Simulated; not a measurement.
# Electron bands of antimonene 5 layers

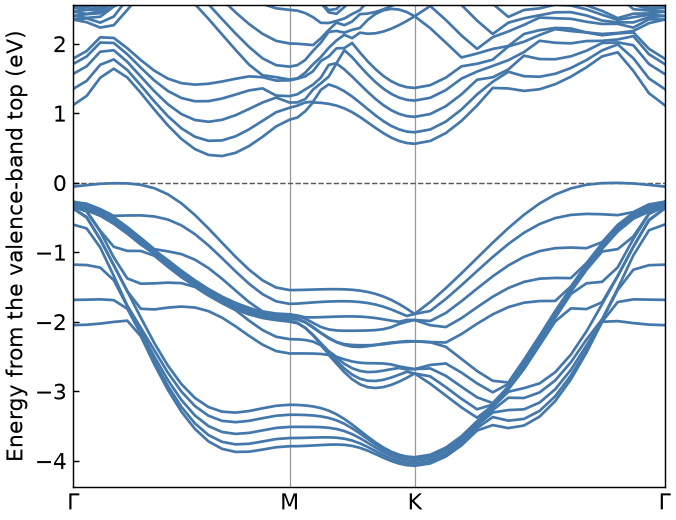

Antimonene 5 layers; a = 4.066 Å in the plane. The plot shows bands calculated with the PBE functional (a plane-wave cutoff of 420 eV and 12 × 12 × 1 k-points). Zero is the top of the valence band.

On the lines shown, the highest filled state is between Γ and K (about 19 % of the way from Γ), the lowest empty one between M and Γ (about 31 % of the way from M). That makes an indirect gap of 0.39 eV. Vertical transitions start at 0.93 eV, between Γ and M (about 50 % of the way from Γ). Another maximum, between Γ and M (about 19 % of the way from Γ), lies only 5 meV lower. The top valence bands (15 of them) reach down to −4.1 eV. Spin–orbit coupling is left out.

Measured cost: 81 s on 4 threads of Arm Neoverse V2, shared host (SCF, bands and DOS, PBE-D3(BJ), Sb, 10 atoms, k-mesh 12×12×1, cutoff 420 eV).
